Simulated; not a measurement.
# Molecular dynamics, with input and output: GeSiH4O2 (part 1 of 5)

System: GeSiH4O2.
Method: RKS PBE0/def2-SVP.

It belongs to a series of runs on one base structure; here: dynamics from the highest image of the converged band.

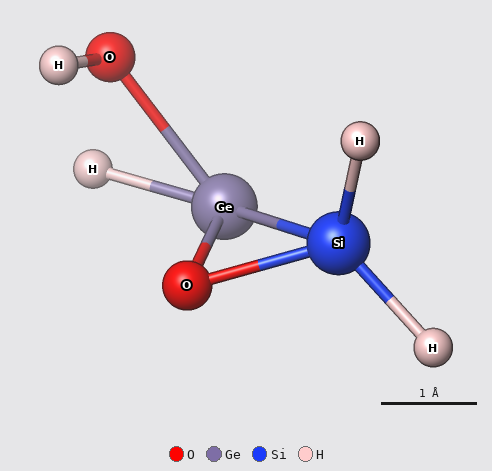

Figure 1. The starting structure (ball-and-stick view, seen at a tilt). Sticks mark near contacts.

**Input**
```yaml
crystal:
  periodic: [false, false, false]
  atoms:
    - { symbol: O, position_ang: [-1.042537, 1.771703, -0.340344] }
    - { symbol: Ge, position_ang: [0.187555, 0.741263, 0.825619] }
    - { symbol: O, position_ang: [1.092537, -0.276106, -0.500108] }
    - { symbol: Si, position_ang: [0.271374, -1.505949, 0.288339] }
    - { symbol: H, position_ang: [-0.823812, 1.58616, -1.268699] }
    - { symbol: H, position_ang: [0.140843, 2.290526, 0.368427] }
    - { symbol: H, position_ang: [1.091766, -2.495181, 1.041786] }
    - { symbol: H, position_ang: [-0.825726, -2.169616, -0.470822] }
basis:
  gaussian: { orbitals: def2-SVP }
hamiltonian:
  xc: pbe0
md:
  timestep: 0.5
  n_steps: 200
  ensemble: nve
  temperature: 300.0
  initial_velocities: maxwell_boltzmann
  seed: 7320
```

Run on 2 threads of Arm Neoverse V2, 24 GiB of memory available, shared host.

Command:
```bash
dft run input.yaml --threads 2 --pin off --max-ram 3072MiB --backend cpu --events-out ev --progress --plain --runs-dir out
```

**Output**
```
Engine: dft, aarch64-unknown-linux-gnu
Functional definition: PBE0
  parameter a = 0.25
  parameter kappa = 0.804
  parameter beta = 0.06672455060314922
  exchange = (1 - a)*pbe_x(kappa = kappa, mu = beta*pi^2/3) + a*exact_x
  correlation = pbe_c(beta = beta)
1005 factors; integrals over basis functions are off by at most 2.7e-4 eV
mean field evaluation 1: about -68516.4024 eV, gradient 7.1e1 eV
mean field evaluation 2: about -68453.7633 eV, gradient 1.8e2 eV
mean field evaluation 4: about -68524.5450 eV, gradient 2.2e1 eV
mean field evaluation 8: about -68525.7450 eV, gradient 3.3e-1 eV
mean field evaluation 16: about -68525.7453 eV, gradient 1.1e-5 eV
mean field -68525.74530286 eV, -2518.2746914615 hartree, gradient 1.1e-5 eV, S^2 0.000000; 0 other end points of the search recorded, 0 dependent functions left out
the calculation of the forces begins
reference -68525.74532822 eV, -2518.2746923938 hartree; 33, 33 occupied and 65, 65 virtual orbitals, 1005 factors
md step     0: t =     0.00 fs  T =   300.0 K  F+E_penalty+E_count = -68525.74530286 eV  E_kin = 0.232668 eV  conserved = -68525.51263486 eV  (28 SCF iters)
these checks for a lower state are left out or cut short: starts, cluster_reference, orbital_swaps, neighbouring_geometries, increment
1005 factors; integrals over basis functions are off by at most 2.7e-4 eV
mean field -68525.74324289 eV, -2518.2746157591 hartree, gradient 7.0e-5 eV, S^2 0.000000; 0 other end points of the search recorded, 0 dependent functions left out
the calculation of the forces begins
reference -68525.74326828 eV, -2518.2746166924 hartree; 33, 33 occupied and 65, 65 virtual orbitals, 1005 factors
md step     1: t =     0.50 fs  T =   297.4 K  F+E_penalty+E_count = -68525.74324289 eV  E_kin = 0.230641 eV  conserved = -68525.51260220 eV  (30 SCF iters)
[... from here on the SCF iterations and repeated set-up lines of each step are left out, up to the last step ...]
md step     2: t =     1.00 fs  T =   290.1 K  F+E_penalty+E_count = -68525.73749209 eV  E_kin = 0.224970 eV  conserved = -68525.51252251 eV  (30 SCF iters)
md step     3: t =     1.50 fs  T =   279.6 K  F+E_penalty+E_count = -68525.72929128 eV  E_kin = 0.216862 eV  conserved = -68525.51242902 eV  (30 SCF iters)
md step     4: t =     2.00 fs  T =   267.9 K  F+E_penalty+E_count = -68525.72011528 eV  E_kin = 0.207762 eV  conserved = -68525.51235288 eV  (29 SCF iters)
md step     5: t =     2.50 fs  T =   256.4 K  F+E_penalty+E_count = -68525.71117335 eV  E_kin = 0.198858 eV  conserved = -68525.51231521 eV  (29 SCF iters)
md step     6: t =     3.00 fs  T =   246.0 K  F+E_penalty+E_count = -68525.70308126 eV  E_kin = 0.190762 eV  conserved = -68525.51231883 eV  (29 SCF iters)
md step     7: t =     3.50 fs  T =   236.5 K  F+E_penalty+E_count = -68525.69580272 eV  E_kin = 0.183451 eV  conserved = -68525.51235163 eV  (29 SCF iters)
md step     8: t =     4.00 fs  T =   227.5 K  F+E_penalty+E_count = -68525.68885500 eV  E_kin = 0.176469 eV  conserved = -68525.51238614 eV  (29 SCF iters)
md step     9: t =     4.50 fs  T =   218.3 K  F+E_penalty+E_count = -68525.68172969 eV  E_kin = 0.169337 eV  conserved = -68525.51239262 eV  (29 SCF iters)
md step    10: t =     5.00 fs  T =   208.9 K  F+E_penalty+E_count = -68525.67436198 eV  E_kin = 0.162012 eV  conserved = -68525.51234975 eV  (29 SCF iters)
md step    11: t =     5.50 fs  T =   200.1 K  F+E_penalty+E_count = -68525.66744093 eV  E_kin = 0.155179 eV  conserved = -68525.51226241 eV  (29 SCF iters)
md step    12: t =     6.00 fs  T =   193.6 K  F+E_penalty+E_count = -68525.66233941 eV  E_kin = 0.150180 eV  conserved = -68525.51215898 eV  (29 SCF iters)
md step    13: t =     6.50 fs  T =   191.6 K  F+E_penalty+E_count = -68525.66065559 eV  E_kin = 0.148574 eV  conserved = -68525.51208144 eV  (29 SCF iters)
md step    14: t =     7.00 fs  T =   195.4 K  F+E_penalty+E_count = -68525.66359488 eV  E_kin = 0.151543 eV  conserved = -68525.51205186 eV  (28 SCF iters)
md step    15: t =     7.50 fs  T =   205.8 K  F+E_penalty+E_count = -68525.67163749 eV  E_kin = 0.159582 eV  conserved = -68525.51205522 eV  (28 SCF iters)
md step    16: t =     8.00 fs  T =   222.7 K  F+E_penalty+E_count = -68525.68477096 eV  E_kin = 0.172725 eV  conserved = -68525.51204563 eV  (28 SCF iters)
md step    17: t =     8.50 fs  T =   246.6 K  F+E_penalty+E_count = -68525.70319352 eV  E_kin = 0.191219 eV  conserved = -68525.51197469 eV  (28 SCF iters)
md step    18: t =     9.00 fs  T =   278.8 K  F+E_penalty+E_count = -68525.72807007 eV  E_kin = 0.216251 eV  conserved = -68525.51181929 eV  (27 SCF iters)
md step    19: t =     9.50 fs  T =   322.8 K  F+E_penalty+E_count = -68525.76190999 eV  E_kin = 0.250313 eV  conserved = -68525.51159655 eV  (28 SCF iters)
md step    20: t =    10.00 fs  T =   382.9 K  F+E_penalty+E_count = -68525.80834209 eV  E_kin = 0.296971 eV  conserved = -68525.51137155 eV  (28 SCF iters)
md step    21: t =    10.50 fs  T =   464.1 K  F+E_penalty+E_count = -68525.87120867 eV  E_kin = 0.359947 eV  conserved = -68525.51126119 eV  (28 SCF iters)
md step    22: t =    11.00 fs  T =   569.2 K  F+E_penalty+E_count = -68525.95288378 eV  E_kin = 0.441422 eV  conserved = -68525.51146164 eV  (29 SCF iters)
md step    23: t =    11.50 fs  T =   695.3 K  F+E_penalty+E_count = -68526.05152755 eV  E_kin = 0.539261 eV  conserved = -68525.51226643 eV  (28 SCF iters)
md step    24: t =    12.00 fs  T =   829.3 K  F+E_penalty+E_count = -68526.15717478 eV  E_kin = 0.643190 eV  conserved = -68525.51398457 eV  (27 SCF iters)
md step    25: t =    12.50 fs  T =   943.4 K  F+E_penalty+E_count = -68526.24817587 eV  E_kin = 0.731643 eV  conserved = -68525.51653320 eV  (28 SCF iters)
md step    26: t =    13.00 fs  T =   999.9 K  F+E_penalty+E_count = -68526.29410854 eV  E_kin = 0.775514 eV  conserved = -68525.51859457 eV  (27 SCF iters)
md step    27: t =    13.50 fs  T =   978.5 K  F+E_penalty+E_count = -68526.27619198 eV  E_kin = 0.758849 eV  conserved = -68525.51734295 eV  (27 SCF iters)
md step    28: t =    14.00 fs  T =   919.7 K  F+E_penalty+E_count = -68526.22483398 eV  E_kin = 0.713286 eV  conserved = -68525.51154815 eV  (27 SCF iters)
md step    29: t =    14.50 fs  T =   930.2 K  F+E_penalty+E_count = -68526.22812681 eV  E_kin = 0.721431 eV  conserved = -68525.50669580 eV  (27 SCF iters)
md step    30: t =    15.00 fs  T =  1086.8 K  F+E_penalty+E_count = -68526.35264823 eV  E_kin = 0.842859 eV  conserved = -68525.50978922 eV  (27 SCF iters)
md step    31: t =    15.50 fs  T =  1336.8 K  F+E_penalty+E_count = -68526.55420469 eV  E_kin = 1.036768 eV  conserved = -68525.51743676 eV  (26 SCF iters)
md step    32: t =    16.00 fs  T =  1548.2 K  F+E_penalty+E_count = -68526.72242621 eV  E_kin = 1.200737 eV  conserved = -68525.52168902 eV  (27 SCF iters)
md step    33: t =    16.50 fs  T =  1634.6 K  F+E_penalty+E_count = -68526.78870128 eV  E_kin = 1.267722 eV  conserved = -68525.52097964 eV  (27 SCF iters)
md step    34: t =    17.00 fs  T =  1595.8 K  F+E_penalty+E_count = -68526.75566523 eV  E_kin = 1.237630 eV  conserved = -68525.51803541 eV  (27 SCF iters)
md step    35: t =    17.50 fs  T =  1480.1 K  F+E_penalty+E_count = -68526.66296126 eV  E_kin = 1.147883 eV  conserved = -68525.51507791 eV  (28 SCF iters)
md step    36: t =    18.00 fs  T =  1342.6 K  F+E_penalty+E_count = -68526.55411643 eV  E_kin = 1.041237 eV  conserved = -68525.51287960 eV  (28 SCF iters)
md step    37: t =    18.50 fs  T =  1227.0 K  F+E_penalty+E_count = -68526.46306423 eV  E_kin = 0.951603 eV  conserved = -68525.51146074 eV  (28 SCF iters)
md step    38: t =    19.00 fs  T =  1162.7 K  F+E_penalty+E_count = -68526.41244036 eV  E_kin = 0.901779 eV  conserved = -68525.51066102 eV  (28 SCF iters)
md step    39: t =    19.50 fs  T =  1166.8 K  F+E_penalty+E_count = -68526.41528950 eV  E_kin = 0.904919 eV  conserved = -68525.51037098 eV  (28 SCF iters)
md step    40: t =    20.00 fs  T =  1245.3 K  F+E_penalty+E_count = -68526.47639720 eV  E_kin = 0.965801 eV  conserved = -68525.51059622 eV  (28 SCF iters)
md step    41: t =    20.50 fs  T =  1393.3 K  F+E_penalty+E_count = -68526.59207174 eV  E_kin = 1.080596 eV  conserved = -68525.51147612 eV  (28 SCF iters)
md step    42: t =    21.00 fs  T =  1592.1 K  F+E_penalty+E_count = -68526.74808254 eV  E_kin = 1.234806 eV  conserved = -68525.51327635 eV  (27 SCF iters)
md step    43: t =    21.50 fs  T =  1804.9 K  F+E_penalty+E_count = -68526.91605845 eV  E_kin = 1.399791 eV  conserved = -68525.51626776 eV  (27 SCF iters)
md step    44: t =    22.00 fs  T =  1973.3 K  F+E_penalty+E_count = -68527.05065668 eV  E_kin = 1.530422 eV  conserved = -68525.52023447 eV  (27 SCF iters)
md step    45: t =    22.50 fs  T =  2027.0 K  F+E_penalty+E_count = -68527.09540303 eV  E_kin = 1.572042 eV  conserved = -68525.52336062 eV  (27 SCF iters)
md step    46: t =    23.00 fs  T =  1922.6 K  F+E_penalty+E_count = -68527.01262257 eV  E_kin = 1.491095 eV  conserved = -68525.52152755 eV  (27 SCF iters)
md step    47: t =    23.50 fs  T =  1713.2 K  F+E_penalty+E_count = -68526.84110529 eV  E_kin = 1.328686 eV  conserved = -68525.51241951 eV  (27 SCF iters)
md step    48: t =    24.00 fs  T =  1563.1 K  F+E_penalty+E_count = -68526.71646288 eV  E_kin = 1.212291 eV  conserved = -68525.50417196 eV  (27 SCF iters)
md step    49: t =    24.50 fs  T =  1604.6 K  F+E_penalty+E_count = -68526.75236014 eV  E_kin = 1.244433 eV  conserved = -68525.50792717 eV  (27 SCF iters)
md step    50: t =    25.00 fs  T =  1779.0 K  F+E_penalty+E_count = -68526.89769693 eV  E_kin = 1.379712 eV  conserved = -68525.51798467 eV  (27 SCF iters)
md step    51: t =    25.50 fs  T =  1915.4 K  F+E_penalty+E_count = -68527.00814754 eV  E_kin = 1.485501 eV  conserved = -68525.52264682 eV  (27 SCF iters)
md step    52: t =    26.00 fs  T =  1913.7 K  F+E_penalty+E_count = -68527.00505913 eV  E_kin = 1.484156 eV  conserved = -68525.52090354 eV  (27 SCF iters)
md step    53: t =    26.50 fs  T =  1787.2 K  F+E_penalty+E_count = -68526.90313037 eV  E_kin = 1.386092 eV  conserved = -68525.51703801 eV  (27 SCF iters)
md step    54: t =    27.00 fs  T =  1600.6 K  F+E_penalty+E_count = -68526.75508497 eV  E_kin = 1.241354 eV  conserved = -68525.51373129 eV  (27 SCF iters)
md step    55: t =    27.50 fs  T =  1416.5 K  F+E_penalty+E_count = -68526.61015425 eV  E_kin = 1.098566 eV  conserved = -68525.51158828 eV  (27 SCF iters)
md step    56: t =    28.00 fs  T =  1278.5 K  F+E_penalty+E_count = -68526.50192527 eV  E_kin = 0.991526 eV  conserved = -68525.51039967 eV  (27 SCF iters)
md step    57: t =    28.50 fs  T =  1211.8 K  F+E_penalty+E_count = -68526.44969246 eV  E_kin = 0.939806 eV  conserved = -68525.50988651 eV  (28 SCF iters)
md step    58: t =    29.00 fs  T =  1227.5 K  F+E_penalty+E_count = -68526.46192027 eV  E_kin = 0.951984 eV  conserved = -68525.50993579 eV  (28 SCF iters)
md step    59: t =    29.50 fs  T =  1324.3 K  F+E_penalty+E_count = -68526.53772855 eV  E_kin = 1.027094 eV  conserved = -68525.51063485 eV  (27 SCF iters)
md step    60: t =    30.00 fs  T =  1487.1 K  F+E_penalty+E_count = -68526.66560850 eV  E_kin = 1.153357 eV  conserved = -68525.51225135 eV  (27 SCF iters)
md step    61: t =    30.50 fs  T =  1682.2 K  F+E_penalty+E_count = -68526.81979784 eV  E_kin = 1.304685 eV  conserved = -68525.51511277 eV  (28 SCF iters)
md step    62: t =    31.00 fs  T =  1853.4 K  F+E_penalty+E_count = -68526.95658326 eV  E_kin = 1.437423 eV  conserved = -68525.51915980 eV  (26 SCF iters)
md step    63: t =    31.50 fs  T =  1927.6 K  F+E_penalty+E_count = -68527.01783135 eV  E_kin = 1.494941 eV  conserved = -68525.52288993 eV  (26 SCF iters)
md step    64: t =    32.00 fs  T =  1849.7 K  F+E_penalty+E_count = -68526.95689988 eV  E_kin = 1.434526 eV  conserved = -68525.52237370 eV  (27 SCF iters)
md step    65: t =    32.50 fs  T =  1651.9 K  F+E_penalty+E_count = -68526.79549259 eV  E_kin = 1.281160 eV  conserved = -68525.51433239 eV  (27 SCF iters)
md step    66: t =    33.00 fs  T =  1487.9 K  F+E_penalty+E_count = -68526.65895674 eV  E_kin = 1.153959 eV  conserved = -68525.50499799 eV  (27 SCF iters)
md step    67: t =    33.50 fs  T =  1512.5 K  F+E_penalty+E_count = -68526.67958069 eV  E_kin = 1.173048 eV  conserved = -68525.50653233 eV  (27 SCF iters)
md step    68: t =    34.00 fs  T =  1703.2 K  F+E_penalty+E_count = -68526.83714283 eV  E_kin = 1.320914 eV  conserved = -68525.51622843 eV  (27 SCF iters)
md step    69: t =    34.50 fs  T =  1895.7 K  F+E_penalty+E_count = -68526.99224968 eV  E_kin = 1.470224 eV  conserved = -68525.52202542 eV  (26 SCF iters)
md step    70: t =    35.00 fs  T =  1969.2 K  F+E_penalty+E_count = -68527.04855060 eV  E_kin = 1.527262 eV  conserved = -68525.52128900 eV  (28 SCF iters)
md step    71: t =    35.50 fs  T =  1915.2 K  F+E_penalty+E_count = -68527.00327084 eV  E_kin = 1.485381 eV  conserved = -68525.51788996 eV  (27 SCF iters)
md step    72: t =    36.00 fs  T =  1786.1 K  F+E_penalty+E_count = -68526.89986778 eV  E_kin = 1.385191 eV  conserved = -68525.51467679 eV  (28 SCF iters)
md step    73: t =    36.50 fs  T =  1640.6 K  F+E_penalty+E_count = -68526.78478030 eV  E_kin = 1.272361 eV  conserved = -68525.51241969 eV  (27 SCF iters)
md step    74: t =    37.00 fs  T =  1523.6 K  F+E_penalty+E_count = -68526.69263050 eV  E_kin = 1.181611 eV  conserved = -68525.51101908 eV  (27 SCF iters)
md step    75: t =    37.50 fs  T =  1464.0 K  F+E_penalty+E_count = -68526.64569462 eV  E_kin = 1.135427 eV  conserved = -68525.51026728 eV  (28 SCF iters)
md step    76: t =    38.00 fs  T =  1477.7 K  F+E_penalty+E_count = -68526.65612340 eV  E_kin = 1.146044 eV  conserved = -68525.51007978 eV  (27 SCF iters)
md step    77: t =    38.50 fs  T =  1568.3 K  F+E_penalty+E_count = -68526.72683950 eV  E_kin = 1.216306 eV  conserved = -68525.51053304 eV  (28 SCF iters)
md step    78: t =    39.00 fs  T =  1725.8 K  F+E_penalty+E_count = -68526.85031122 eV  E_kin = 1.338457 eV  conserved = -68525.51185430 eV  (27 SCF iters)
md step    79: t =    39.50 fs  T =  1922.5 K  F+E_penalty+E_count = -68527.00539091 eV  E_kin = 1.491042 eV  conserved = -68525.51434869 eV  (27 SCF iters)
md step    80: t =    40.00 fs  T =  2108.9 K  F+E_penalty+E_count = -68527.15365230 eV  E_kin = 1.635557 eV  conserved = -68525.51809533 eV  (27 SCF iters)
md step    81: t =    40.50 fs  T =  2215.6 K  F+E_penalty+E_count = -68527.24044418 eV  E_kin = 1.718344 eV  conserved = -68525.52210057 eV  (26 SCF iters)
md step    82: t =    41.00 fs  T =  2179.2 K  F+E_penalty+E_count = -68527.21324354 eV  E_kin = 1.690108 eV  conserved = -68525.52313579 eV  (28 SCF iters)
md step    83: t =    41.50 fs  T =  2003.0 K  F+E_penalty+E_count = -68527.07052340 eV  E_kin = 1.553415 eV  conserved = -68525.51710842 eV  (25 SCF iters)
md step    84: t =    42.00 fs  T =  1811.8 K  F+E_penalty+E_count = -68526.91210445 eV  E_kin = 1.405184 eV  conserved = -68525.50692074 eV  (25 SCF iters)
md step    85: t =    42.50 fs  T =  1779.4 K  F+E_penalty+E_count = -68526.88497874 eV  E_kin = 1.380011 eV  conserved = -68525.50496823 eV  (25 SCF iters)
md step    86: t =    43.00 fs  T =  1937.2 K  F+E_penalty+E_count = -68527.01631260 eV  E_kin = 1.502380 eV  conserved = -68525.51393227 eV  (26 SCF iters)
md step    87: t =    43.50 fs  T =  2137.1 K  F+E_penalty+E_count = -68527.17928192 eV  E_kin = 1.657427 eV  conserved = -68525.52185470 eV  (27 SCF iters)
md step    88: t =    44.00 fs  T =  2227.1 K  F+E_penalty+E_count = -68527.24991437 eV  E_kin = 1.727214 eV  conserved = -68525.52270000 eV  (26 SCF iters)
md step    89: t =    44.50 fs  T =  2168.8 K  F+E_penalty+E_count = -68527.20158091 eV  E_kin = 1.682072 eV  conserved = -68525.51950841 eV  (27 SCF iters)
md step    90: t =    45.00 fs  T =  2007.6 K  F+E_penalty+E_count = -68527.07291158 eV  E_kin = 1.557049 eV  conserved = -68525.51586260 eV  (27 SCF iters)
md step    91: t =    45.50 fs  T =  1808.8 K  F+E_penalty+E_count = -68526.91592837 eV  E_kin = 1.402827 eV  conserved = -68525.51310107 eV  (27 SCF iters)
md step    92: t =    46.00 fs  T =  1626.5 K  F+E_penalty+E_count = -68526.77274137 eV  E_kin = 1.261432 eV  conserved = -68525.51130946 eV  (27 SCF iters)
md step    93: t =    46.50 fs  T =  1497.6 K  F+E_penalty+E_count = -68526.67176415 eV  E_kin = 1.161475 eV  conserved = -68525.51028922 eV  (27 SCF iters)
md step    94: t =    47.00 fs  T =  1443.6 K  F+E_penalty+E_count = -68526.62950652 eV  E_kin = 1.119585 eV  conserved = -68525.50992161 eV  (28 SCF iters)
md step    95: t =    47.50 fs  T =  1472.0 K  F+E_penalty+E_count = -68526.65186757 eV  E_kin = 1.141620 eV  conserved = -68525.51024727 eV  (27 SCF iters)
md step    96: t =    48.00 fs  T =  1575.5 K  F+E_penalty+E_count = -68526.73338189 eV  E_kin = 1.221918 eV  conserved = -68525.51146384 eV  (27 SCF iters)
md step    97: t =    48.50 fs  T =  1728.5 K  F+E_penalty+E_count = -68526.85442790 eV  E_kin = 1.340566 eV  conserved = -68525.51386165 eV  (27 SCF iters)
md step    98: t =    49.00 fs  T =  1882.7 K  F+E_penalty+E_count = -68526.97771005 eV  E_kin = 1.460177 eV  conserved = -68525.51753293 eV  (27 SCF iters)
md step    99: t =    49.50 fs  T =  1969.3 K  F+E_penalty+E_count = -68527.04892124 eV  E_kin = 1.527339 eV  conserved = -68525.52158267 eV  (27 SCF iters)
md step   100: t =    50.00 fs  T =  1921.7 K  F+E_penalty+E_count = -68527.01340104 eV  E_kin = 1.490395 eV  conserved = -68525.52300652 eV  (27 SCF iters)
md step   101: t =    50.50 fs  T =  1733.1 K  F+E_penalty+E_count = -68526.86188222 eV  E_kin = 1.344097 eV  conserved = -68525.51778488 eV  (28 SCF iters)
md step   102: t =    51.00 fs  T =  1512.9 K  F+E_penalty+E_count = -68526.68130453 eV  E_kin = 1.173354 eV  conserved = -68525.50795035 eV  (28 SCF iters)
md step   103: t =    51.50 fs  T =  1430.3 K  F+E_penalty+E_count = -68526.61411677 eV  E_kin = 1.109291 eV  conserved = -68525.50482550 eV  (28 SCF iters)
md step   104: t =    52.00 fs  T =  1537.4 K  F+E_penalty+E_count = -68526.70463443 eV  E_kin = 1.192321 eV  conserved = -68525.51231352 eV  (27 SCF iters)
md step   105: t =    52.50 fs  T =  1712.5 K  F+E_penalty+E_count = -68526.84826861 eV  E_kin = 1.328156 eV  conserved = -68525.52011242 eV  (27 SCF iters)
md step   106: t =    53.00 fs  T =  1809.5 K  F+E_penalty+E_count = -68526.92515177 eV  E_kin = 1.403378 eV  conserved = -68525.52177409 eV  (27 SCF iters)
md step   107: t =    53.50 fs  T =  1777.5 K  F+E_penalty+E_count = -68526.89793373 eV  E_kin = 1.378566 eV  conserved = -68525.51936817 eV  (28 SCF iters)
md step   108: t =    54.00 fs  T =  1647.0 K  F+E_penalty+E_count = -68526.79341855 eV  E_kin = 1.277322 eV  conserved = -68525.51609668 eV  (29 SCF iters)
md step   109: t =    54.50 fs  T =  1475.0 K  F+E_penalty+E_count = -68526.65732823 eV  E_kin = 1.143969 eV  conserved = -68525.51335925 eV  (28 SCF iters)
md step   110: t =    55.00 fs  T =  1314.4 K  F+E_penalty+E_count = -68526.53080185 eV  E_kin = 1.019375 eV  conserved = -68525.51142719 eV  (29 SCF iters)
md step   111: t =    55.50 fs  T =  1204.1 K  F+E_penalty+E_count = -68526.44406180 eV  E_kin = 0.933817 eV  conserved = -68525.51024524 eV  (30 SCF iters)
md step   112: t =    56.00 fs  T =  1168.5 K  F+E_penalty+E_count = -68526.41599886 eV  E_kin = 0.906241 eV  conserved = -68525.50975791 eV  (30 SCF iters)
```

The PBE0/def2-SVP dynamics run behind this (8 atoms in its input) took 5.8 min (wall time) on 2 threads of Arm Neoverse V2. The machine was shared with other jobs. The program was a development build.
